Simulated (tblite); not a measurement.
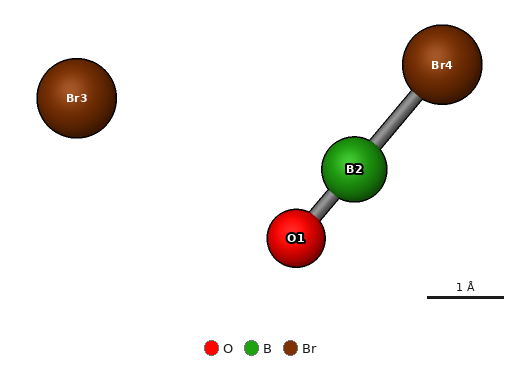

**Figure 1.** The input geometry (ball-and-stick view, seen on its broad side; atoms are numbered from 1 in the order of the input). Bond lengths as drawn: B–Br 1.80 Å and B–O 1.19 Å.

Run report: BBr₂O, frequency calculation

- system: BBr₂O, multiplicity 2, SMILES O=BBr.[Br]
- method: GFN2-xTB harmonic vibrations, gas phase (tblite 0.8.0)

Input
```
{"job": {"kind": "ir", "xc": "GFN2-xTB", "basis": "xTB"}, "charge": 0, "multiplicity": 2}
O     -0.017600     0.734828    -0.102088
B      0.836470    -0.066515     0.099319
Br     1.989109     3.520233    -0.184360
Br     2.135215    -1.278320     0.405685
```

The first line tells a small driver script what to run in tblite; the rest is the geometry in Å.

Run as:
```bash
OMP_NUM_THREADS=1 python <driver script> task.json out
```

Output
```
mode    cm-1     km/mol
  1     -11.9      0.01
  2      36.9      0.20
  3     330.7     95.12
  4     332.1     92.91
  5     562.0      6.84
  6    2086.5    249.40
ZPE 20.098  H(298)-E 37.174  G(298)-E -68.120 kJ/mol  S 353.16 J/(mol K)
```

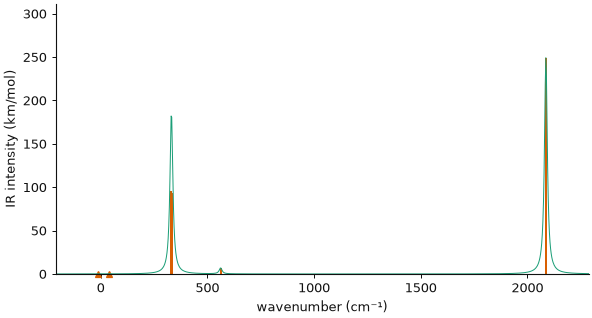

**Figure 2.** Harmonic infrared spectrum, unscaled: sticks (degenerate modes added up, dark ones marked on the axis) with a Lorentzian envelope of 16 cm⁻¹ full width, scaled to the tallest stick; imaginary modes are drawn at negative wavenumbers. 6 modes from 12i to 2086 cm⁻¹, 1 imaginary beyond 8i (12i cm⁻¹): not a clean minimum; so soft a mode can be a shallow saddle, an incomplete relaxation or noise of the force constants. The strongest line is at 2086 cm⁻¹ (249 km/mol). All modes, in cm⁻¹ (km/mol): 12i (0.0), 37 (0.2), 331 (95), 332 (93), 562 (6.8), 2086 (249).

Summary

- outcome: converged
- total energy: −367.8618 eV
- zero-point energy: 4.8030 kcal/mol
- hardware: 1 CPU thread, shared host
- peak memory: 0.61 GiB

The GFN2-xTB harmonic vibrations run behind this (4 atoms in its input) took 0.08 s (wall time) on one thread of Arm Neoverse V2. The machine was shared, so the time is rough.
